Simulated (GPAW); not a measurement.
# Cr2CO2 MXene monolayer: work function by functional and basis

Aim: the work function of both faces of Cr2CO2 MXene monolayer, and its spread over functionals and bases.

Method: GPAW, PAW setups; layer in a repeated cell with vacuum, relaxation of atoms and in-plane cell, in the first sound run; inputs show where later runs differ, in GPAW 26.7.0.

## 1. The structure

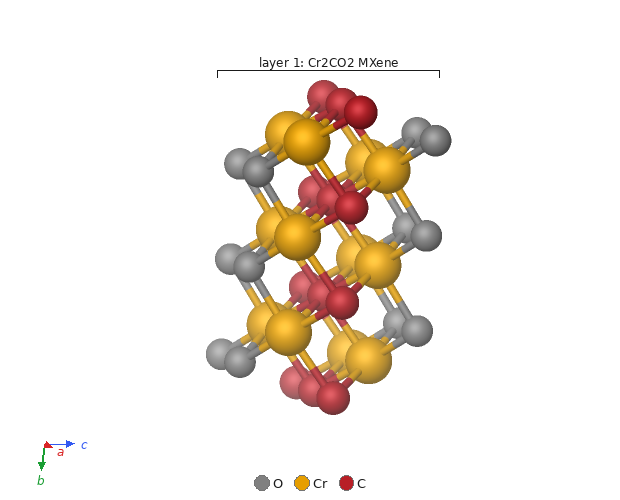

The cell as given, from the side, with the c axis across the page (oxygen grey, chromium orange, carbon red). 2×3×1 cells are drawn. Some periodic images of atoms are drawn too.

The cell holds 5 atoms: 2 O, 2 Cr and 1 C. Cell: a = 2.836 Å, b = 2.836 Å, c = 18.209 Å, α = 90.0°, β = 90.0°, γ = 120.0°. Vacuum lies along c.

## 2. Relaxing the atoms

Forces are removed first; all later runs use this geometry.

The input, run.py:

```python
import json
import numpy as np
from ase import Atoms
from ase.filters import FrechetCellFilter
from ase.optimize import BFGS
from gpaw import GPAW, PW

slab = Atoms(
    ['O', 'Cr', 'C', 'Cr', 'O'],
    positions=[
        [-0.00000, 1.63735, 7.00000],
        [1.41799, 0.81868, 7.98539],
        [0.00000, 0.00000, 9.10439],
        [-0.00000, 1.63735, 10.22339],
        [1.41799, 0.81868, 11.20879]],
    cell=[[2.83598, 0.0, 0.0], [-1.41799, 2.45603, 0.0], [0.0, 0.0, 18.2088]],
    pbc=[True, True, True],
    magmoms=[0.0, 2.0, 0.0, 2.0, 0.0])

slab.calc = GPAW(mode=PW(600), xc='PBE', kpts={'size': (12, 12, 1), 'gamma': True},
                 occupations={'name': 'fermi-dirac', 'width': 0.05}, nbands='160%',
                 convergence={'density': 1e-05}, maxiter=200,
                 symmetry={'tolerance': 1e-3}, txt='slab.txt')
result = {}
# The in-plane cell is free; stress needs a cell that repeats along all three vectors
path = []
opt = BFGS(FrechetCellFilter(slab, mask=[1, 1, 0, 0, 0, 1]), maxstep=0.2)
opt.attach(lambda: path.append((slab.get_potential_energy(), slab.positions.tolist(), slab.get_forces().tolist())))
result['relaxed'] = bool(opt.run(fmax=0.02, steps=45))
result['path'] = path
result['cell'] = slab.cell.tolist()
print('in-plane lattice', slab.cell.cellpar().round(4)[[0, 1, 5]])
energy = slab.get_potential_energy()
fermi = slab.calc.get_fermi_level()
v = slab.calc.get_electrostatic_potential().mean((0, 1)) - fermi
n = slab.calc.get_pseudo_density().mean((0, 1))
L = slab.cell[2, 2]
z = np.arange(len(v)) * L / len(v)
low, high = slab.positions[:, 2].min(), slab.positions[:, 2].max()
below, above = np.interp([low - 4.8, high + 4.8], z, v)
slopes = [np.interp(x, z, np.gradient(v, z)) for x in (low - 4.8, high + 4.8)]
eps = np.array([[slab.calc.get_eigenvalues(k, s) for k in range(len(slab.calc.get_ibz_k_points()))]
                for s in range(slab.calc.get_number_of_spins())]) - fermi
top, bottom = eps[eps < 0].max(), eps[eps > 0].min()
dipole = slab.get_dipole_moment()[2]
print(f'energy {energy:.4f} eV, Fermi level {fermi:.4f} eV, dipole {dipole:.5f} e A')
print(f'potential 4.8 A off the faces, from the Fermi level: lower {below:.4f} eV, upper {above:.4f} eV')
print(f'slope of the potential there: lower {slopes[0]:.5f}, upper {slopes[1]:.5f} eV/A')
print(f'nearest levels on the mesh: {top:.4f} and {bottom:.4f} eV')
print('magnetic moment', round(slab.get_magnetic_moment(), 3))
result.update(energy=energy, fermi=fermi, dipole=dipole, below=below, above=above, slopes=slopes, edges=[top, bottom],
              z=z.tolist(), v=v.tolist(), n=n.tolist(), positions=slab.positions.tolist(),
              forces=slab.get_forces(apply_constraint=False).tolist(), moments=slab.get_magnetic_moments().tolist())
json.dump(result, open('result.json', 'w'))
```

The run is started by

```bash
$ OMP_NUM_THREADS=1 OPENBLAS_NUM_THREADS=1 python run.py
```

Log:

```text
Step          Energy          fmax
BFGS:    0      -42.052421        1.231564
BFGS:    1      -42.136165        0.978626
BFGS:    2      -42.459445        0.715628
BFGS:    3      -42.481176        0.462236
BFGS:    4      -42.497411        0.062545
BFGS:    5      -42.496817        0.033061
BFGS:    6      -42.496372        0.025820
BFGS:    7      -42.495580        0.019787
in-plane lattice [  2.8856   2.8856 120.    ]
energy -42.4848 eV, Fermi level -1.1081 eV, dipole 0.00002 e A
potential 4.8 A off the faces, from the Fermi level: lower 6.4323 eV, upper 6.4334 eV
slope of the potential there: lower -0.00064, upper 0.00010 eV/A
nearest levels on the mesh: -0.0233 and 0.0048 eV
magnetic moment 3.992
```

Run time: 8.8 min. Hardware: 1 thread of Intel Xeon 6975P-C (Granite Rapids), shared host; peak memory 0.4 GiB.

This step gave:

| Quantity | Value |
| --- | --- |
| dipole along the normal | 1.72e-5 e·Å |
| levels nearest the Fermi level on the mesh | -0.02330, 0.004810 eV from the Fermi level |
| site moments | -0.01881, 2.043, -0.1299, 2.043, -0.01881 μB |
| sum of the site moments | 3.918 μB |

The electrostatic potential energy of an electron (without an applied field's), less the Fermi level, planar mean oscillates, so the rows of the table below give means over windows of 1.39 Å about each position, cut where the curve ends. Its maxima inside the range that stand out by 2 % of the span (Å: eV): 7.2: -10.8, 8.6: -5.89, 9.6: -5.89, 11.0: -10.8. Its minima: 6.9: -13.1, 7.8: -18.7, 9.1: -12.8, 10.4: -18.7, 11.3: -13.1.

The electrostatic potential energy of an electron (without an applied field's), less the Fermi level, planar mean by z; means over each step:

```csv
z (Å),"electrostatic potential energy of an electron (without an applied field's), less the Fermi level, planar mean (eV)"
0.69,6.43
2.08,6.43
3.48,6.43
4.87,6.39
6.26,0.191
7.65,-14.0
9.04,-8.42
10.43,-13.5
11.82,-1.66
13.21,6.36
14.60,6.43
15.99,6.43
17.38,6.43
```

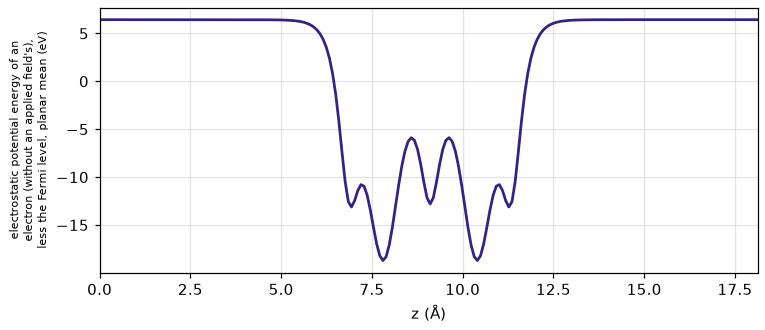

Electrostatic potential energy of an electron (without an applied field's), less the Fermi level, planar mean, plotted against z.

The pseudo valence density, planar mean oscillates, so the rows of the table below give means over windows of 1 Å about each position, cut where the curve ends. Its maxima inside the range that stand out by 2 % of the span (Å: e/Å³): 6.9: 1.06, 9.0: 0.558, 11.3: 1.06. Its minima: 8.3: 0.479, 9.9: 0.479.

Table of pseudo valence density, planar mean by z; means over each step:

```
z (Å)  pseudo valence density, planar mean (e/Å³)
    4                                      9.3e-5
    5                                     0.00367
    6                                       0.170
    7                                       0.860
    8                                       0.585
    9                                       0.540
   10                                       0.551
   11                                       0.844
   12                                       0.322
   13                                     0.00789
   14                                      2.0e-4
   15                                      6.4e-6
```

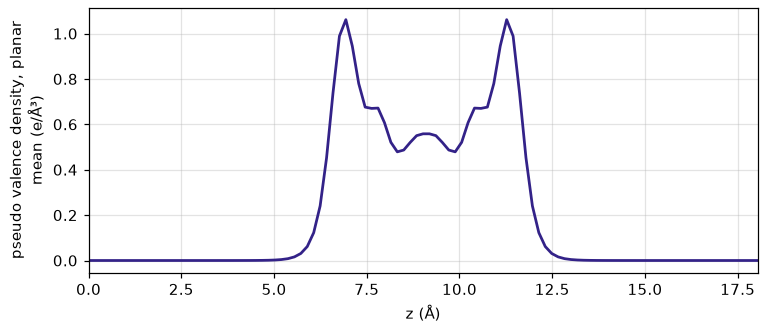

Pseudo valence density, planar mean against z.

Site moment by atom:

| atom | site moment (μB) |
| --- | --- |
| O1 | -0.02 |
| Cr2 | 2.04 |
| C3 | -0.13 |
| Cr4 | 2.04 |
| O5 | -0.02 |

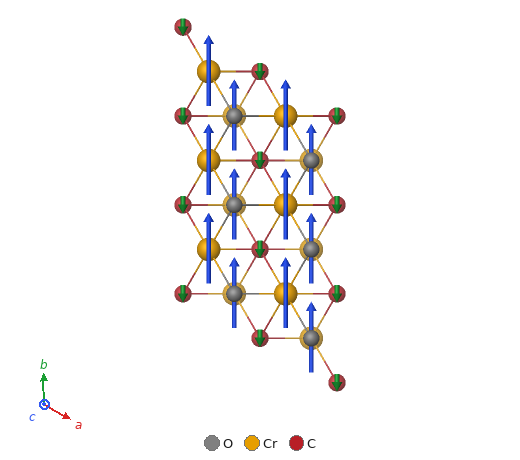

Site moment as arrows, the longest 2.04 μB. Up and down stand for the sign. Arrows give size and sign along the axis of quantisation, drawn up and down the page. Each arrow also spans its atom, so small moments look longer than they are. The two directions have two colours. 2×3×1 cells are drawn. Some periodic images of atoms are drawn too.

The relaxation lowered the energy of the cell by 0.445 eV (energies extrapolated to zero smearing; the optimiser's log prints free energies). The largest force left on a free atom is 0.020 eV/Å.

## 3. The slab's potential

With the geometry fixed, the planar mean of the potential gives the vacuum level on each side.

This step: GPAW, PAW setups; slab in vacuum (GPAW 26.7.0).

The cell differs from the one that the last finished run ended in (c 18.209 → 18.474 Å).

Changes to run.py since step 2:

```diff
@@ -3,4 +3,2 @@
 from ase import Atoms
-from ase.filters import FrechetCellFilter
-from ase.optimize import BFGS
 from gpaw import GPAW, PW
@@ -10,24 +8,17 @@
     positions=[
-        [-0.00000, 1.63735, 7.00000],
-        [1.41799, 0.81868, 7.98539],
-        [0.00000, 0.00000, 9.10439],
-        [-0.00000, 1.63735, 10.22339],
-        [1.41799, 0.81868, 11.20879]],
-    cell=[[2.83598, 0.0, 0.0], [-1.41799, 2.45603, 0.0], [0.0, 0.0, 18.2088]],
-    pbc=[True, True, True],
+        [-0.00000, 1.66600, 7.00000],
+        [1.44280, 0.83301, 7.94698],
+        [0.00000, -0.00000, 9.23723],
+        [-0.00000, 1.66600, 10.52748],
+        [1.44280, 0.83301, 11.47447]],
+    cell=[[2.88561, -0.0, 0.0], [-1.4428, 2.49901, 0.0], [0.0, 0.0, 18.4745]],
+    pbc=[True, True, False],
     magmoms=[0.0, 2.0, 0.0, 2.0, 0.0])
 
-slab.calc = GPAW(mode=PW(600), xc='PBE', kpts={'size': (12, 12, 1), 'gamma': True},
+slab.calc = GPAW(mode=PW(500), xc='PBE', kpts={'size': (12, 12, 1), 'gamma': True},
                  occupations={'name': 'fermi-dirac', 'width': 0.05}, nbands='160%',
                  convergence={'density': 1e-05}, maxiter=200,
+                 poissonsolver={'dipolelayer': 'xy'},
                  symmetry={'tolerance': 1e-3}, txt='slab.txt')
 result = {}
-# The in-plane cell is free; stress needs a cell that repeats along all three vectors
-path = []
-opt = BFGS(FrechetCellFilter(slab, mask=[1, 1, 0, 0, 0, 1]), maxstep=0.2)
-opt.attach(lambda: path.append((slab.get_potential_energy(), slab.positions.tolist(), slab.get_forces().tolist())))
-result['relaxed'] = bool(opt.run(fmax=0.02, steps=45))
-result['path'] = path
-result['cell'] = slab.cell.tolist()
-print('in-plane lattice', slab.cell.cellpar().round(4)[[0, 1, 5]])
 energy = slab.get_potential_energy()
```

Log:

```text
energy -41.7870 eV, Fermi level -1.1745 eV, dipole -0.00019 e A
potential 4.8 A off the faces, from the Fermi level: lower 6.4182 eV, upper 6.4294 eV
slope of the potential there: lower -0.00023, upper 0.00023 eV/A
nearest levels on the mesh: -0.0207 and 0.0041 eV
magnetic moment 3.991
```

Wall time 40 s (1 thread); peak memory 0.25 GiB.

Numbers from this step:

```yaml
dipole_along_the_normal: -1.91e-4 e·Å
levels_nearest_the_fermi_level_on_the_mesh: -0.02071, 0.004098 eV from the Fermi level
upper_work_function: 6.429 eV
lower_work_function: 6.418 eV
site_moments: -0.01907, 2.042, -0.1300, 2.042, -0.01907 μB
sum_of_the_site_moments: 3.915 μB
```

The electrostatic potential energy of an electron (without an applied field's), less the Fermi level, planar mean oscillates, so the rows of the table below give means over windows of 1.44 Å about each position, cut where the curve ends. Its maxima inside the range that stand out by 2 % of the span (Å: eV): 7.3: -10.9, 8.8: -5.93, 9.7: -5.93, 11.2: -10.9. Its minima: 7.0: -13.1, 8.0: -18.6, 9.2: -12.8, 10.5: -18.6, 11.5: -13.0.

Table of electrostatic potential energy of an electron (without an applied field's), less the Fermi level, planar mean by z; means over each step:

```
z (Å)  electrostatic potential energy of an electron (without an applied field's), less the Fermi level, planar mean (eV)
 0.72                                                                                                                6.42
 2.16                                                                                                                6.42
 3.60                                                                                                                6.42
 5.04                                                                                                                6.36
 6.48                                                                                                               -1.14
 7.92                                                                                                               -13.4
 9.36                                                                                                               -8.52
10.80                                                                                                               -14.2
12.24                                                                                                                2.07
13.68                                                                                                                6.40
15.12                                                                                                                6.43
16.56                                                                                                                6.43
18.00                                                                                                                6.43
```

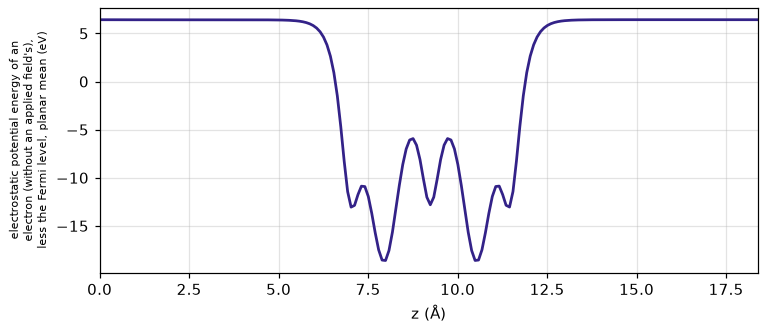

Electrostatic potential energy of an electron (without an applied field's), less the Fermi level, planar mean against z.

The pseudo valence density, planar mean oscillates, so the rows of the table below give means over windows of 2 Å about each position, cut where the curve ends. Its maxima inside the range that stand out by 2 % of the span (Å: e/Å³): 7.1: 1.04, 9.2: 0.558, 11.4: 1.04. Its minima: 8.5: 0.478, 10.0: 0.478.

The pseudo valence density, planar mean by z; means over each step:

```
z (Å)  pseudo valence density, planar mean (e/Å³)
    2                                      1.3e-6
    4                                      1.8e-4
    6                                       0.241
    8                                       0.663
   10                                       0.576
   12                                       0.459
   14                                     0.00108
   16                                      2.1e-6
```

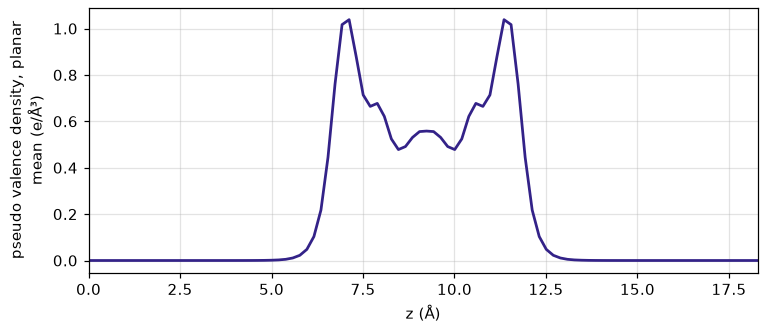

Pseudo valence density, planar mean against z.

Force by atom:

| atom | x (eV/Å) | y (eV/Å) | z (eV/Å) | size |
| --- | --- | --- | --- | --- |
| O1 | 0.000 | 0.000 | -0.103 | 0.103 |
| Cr2 | 0.000 | 0.000 | 0.007 | 0.007 |
| C3 | 0.000 | 0.000 | 0.000 | 0.000 |
| Cr4 | 0.000 | 0.000 | -0.007 | 0.007 |
| O5 | 0.000 | 0.000 | 0.103 | 0.103 |

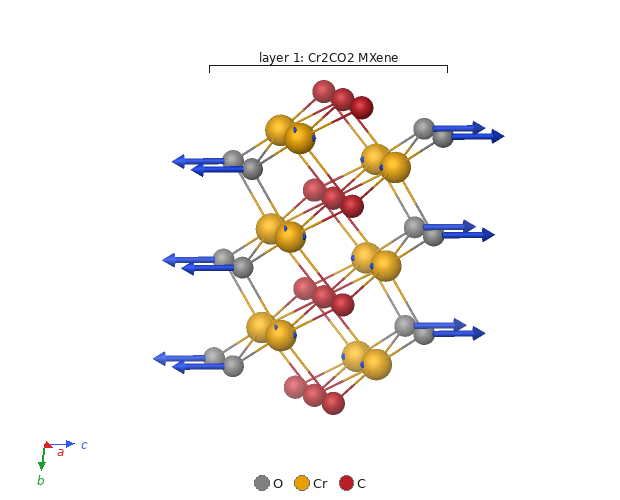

Force as arrows, the longest 0.103 eV/Å. 2×3×1 cells are drawn. Some periodic images of atoms are drawn too.

The potential is flat to 2.3e-4 eV/Å where it is read, so the vacuum is wide enough.

## 4. Self-consistent run: xc = "revPBE"

The same geometry under revPBE, to see how far the functional moves the levels against the vacuum.

Changes to run.py since step 3:

```diff
@@ -17,3 +17,3 @@
 
-slab.calc = GPAW(mode=PW(500), xc='PBE', kpts={'size': (12, 12, 1), 'gamma': True},
+slab.calc = GPAW(mode=PW(500), xc='revPBE', kpts={'size': (12, 12, 1), 'gamma': True},
                  occupations={'name': 'fermi-dirac', 'width': 0.05}, nbands='160%',
```

Log:

```text
energy -39.9353 eV, Fermi level -1.0705 eV, dipole -0.00019 e A
potential 4.8 A off the faces, from the Fermi level: lower 6.2988 eV, upper 6.3100 eV
slope of the potential there: lower -0.00023, upper 0.00023 eV/A
nearest levels on the mesh: -0.0011 and 0.0076 eV
magnetic moment 3.997
```

Elapsed: 40 s, on 1 thread; peak memory 0.24 GiB.

This step gave:

```yaml
levels_nearest_the_fermi_level_on_the_mesh: -0.001050, 0.007617 eV from the Fermi level
upper_work_function: 6.310 eV
lower_work_function: 6.299 eV
site_moments: -0.02595, 2.062, -0.1383, 2.062, -0.02595 μB
sum_of_the_site_moments: 3.933 μB
```

The electrostatic potential energy of an electron (without an applied field's), less the Fermi level, planar mean oscillates, so the rows of the table below give means over windows of 1.44 Å about each position, cut where the curve ends. Its maxima inside the range that stand out by 2 % of the span (Å: eV): 7.3: -10.9, 8.8: -6.00, 9.7: -6.00, 11.2: -10.9. Its minima: 7.0: -13.1, 8.0: -18.7, 9.2: -12.9, 10.5: -18.6, 11.5: -13.1.

Electrostatic potential energy of an electron (without an applied field's), less the Fermi level, planar mean against z; means over each step:

```
z (Å)  electrostatic potential energy of an electron (without an applied field's), less the Fermi level, planar mean (eV)
 0.72                                                                                                                6.30
 2.16                                                                                                                6.30
 3.60                                                                                                                6.30
 5.04                                                                                                                6.24
 6.48                                                                                                               -1.24
 7.92                                                                                                               -13.4
 9.36                                                                                                               -8.60
10.80                                                                                                               -14.2
12.24                                                                                                                1.97
13.68                                                                                                                6.28
15.12                                                                                                                6.31
16.56                                                                                                                6.31
18.00                                                                                                                6.31
```

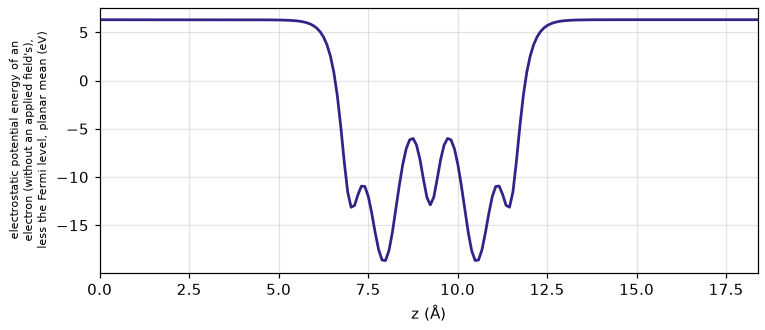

Electrostatic potential energy of an electron (without an applied field's), less the Fermi level, planar mean against z.

The pseudo valence density, planar mean oscillates, so the rows of the table below give means over windows of 1 Å about each position, cut where the curve ends. Its maxima inside the range that stand out by 2 % of the span (Å: e/Å³): 7.1: 1.04, 9.2: 0.557, 11.4: 1.04. Its minima: 8.5: 0.478, 10.0: 0.478.

The pseudo valence density, planar mean by z; means over each step:

```csv
z (Å),"pseudo valence density, planar mean (e/Å³)"
4,6.6e-5
5,0.00228
6,0.105
7,0.833
8,0.614
9,0.533
10,0.535
11,0.804
12,0.443
13,0.0132
14,3.3e-4
15,1.2e-5
```

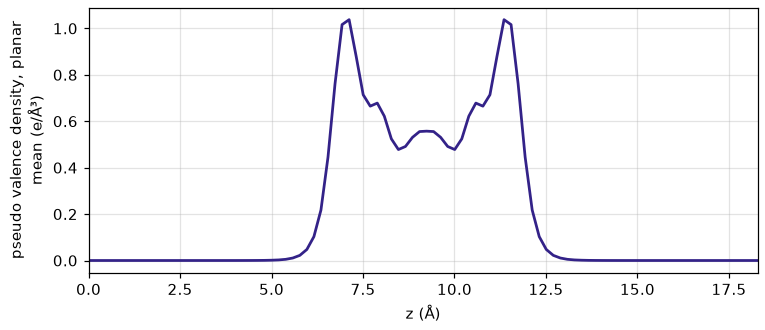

Pseudo valence density, planar mean against z.

Site moment by atom:

```
atom  site moment (μB)
  O1             -0.03
 Cr2              2.06
  C3             -0.14
 Cr4              2.06
  O5             -0.03
```

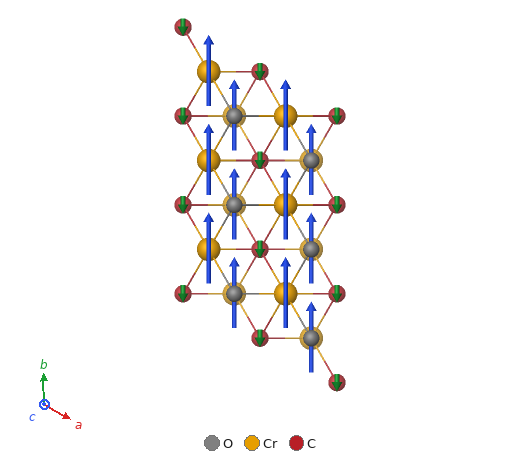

Site moment as arrows, the longest 2.06 μB. Up and down stand for the sign. Arrows give size and sign along the axis of quantisation, drawn up and down the page. Each arrow also spans its atom, so small moments look longer than they are. The two directions have two colours. 2×3×1 cells are drawn. Some periodic images of atoms are drawn too.

Force by atom:

| atom | x (eV/Å) | y (eV/Å) | z (eV/Å) | size |
| --- | --- | --- | --- | --- |
| O1 | 0.000 | 0.000 | -0.399 | 0.399 |
| Cr2 | 0.000 | 0.000 | 0.057 | 0.057 |
| C3 | 0.000 | 0.000 | 0.000 | 0.000 |
| Cr4 | 0.000 | 0.000 | -0.057 | 0.057 |
| O5 | 0.000 | 0.000 | 0.399 | 0.399 |

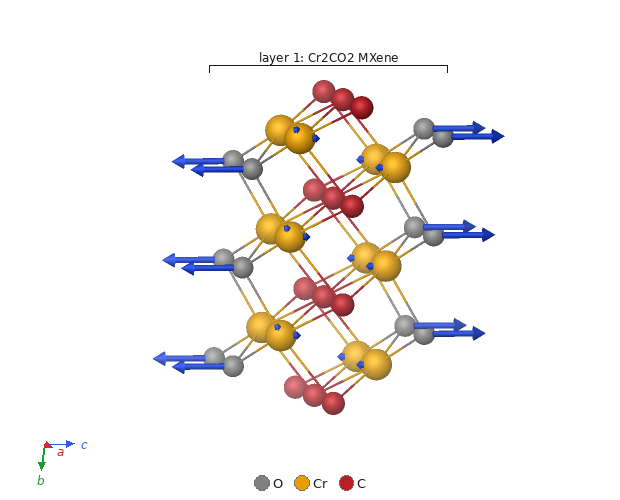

Force as arrows, the longest 0.399 eV/Å. 2×3×1 cells are drawn. Some periodic images of atoms are drawn too.

The upper face's work function is 6.310 eV, against 6.429 eV in the first plane-wave PBE run at this geometry.

## 5. Self-consistent run: xc = "RPBE"

The same geometry under RPBE, to see how far the functional moves the levels against the vacuum.

Changes to run.py since step 4:

```diff
@@ -17,3 +17,3 @@
 
-slab.calc = GPAW(mode=PW(500), xc='revPBE', kpts={'size': (12, 12, 1), 'gamma': True},
+slab.calc = GPAW(mode=PW(500), xc='RPBE', kpts={'size': (12, 12, 1), 'gamma': True},
                  occupations={'name': 'fermi-dirac', 'width': 0.05}, nbands='160%',
```

Log:

```text
energy -39.5855 eV, Fermi level -1.0619 eV, dipole -0.00019 e A
potential 4.8 A off the faces, from the Fermi level: lower 6.2981 eV, upper 6.3093 eV
slope of the potential there: lower -0.00023, upper 0.00023 eV/A
nearest levels on the mesh: -0.0334 and 0.0061 eV
magnetic moment 3.998
```

Elapsed: 40 s, on 1 thread; peak memory 0.25 GiB.

Numbers from this step:

* levels nearest the Fermi level on the mesh: -0.03342, 0.006075 eV from the Fermi level
* upper work function: 6.309 eV
* lower work function: 6.298 eV
* site moments: -0.02831, 2.069, -0.1408, 2.069, -0.02831 μB
* sum of the site moments: 3.940 μB

The upper face's work function is 6.309 eV, against 6.429 eV in the first plane-wave PBE run at this geometry.

(Continued in part 2 of 2.)

[Logs are printed without paths, hosts, clocks, repeated set-up lines and the standing remarks that a program may print on its own settings, such as how far it seeks lower states.]

[Hosts, paths, dates, database ids (printed as entryN), source tags and the programs' standing remarks are cut or masked in the printed files.]
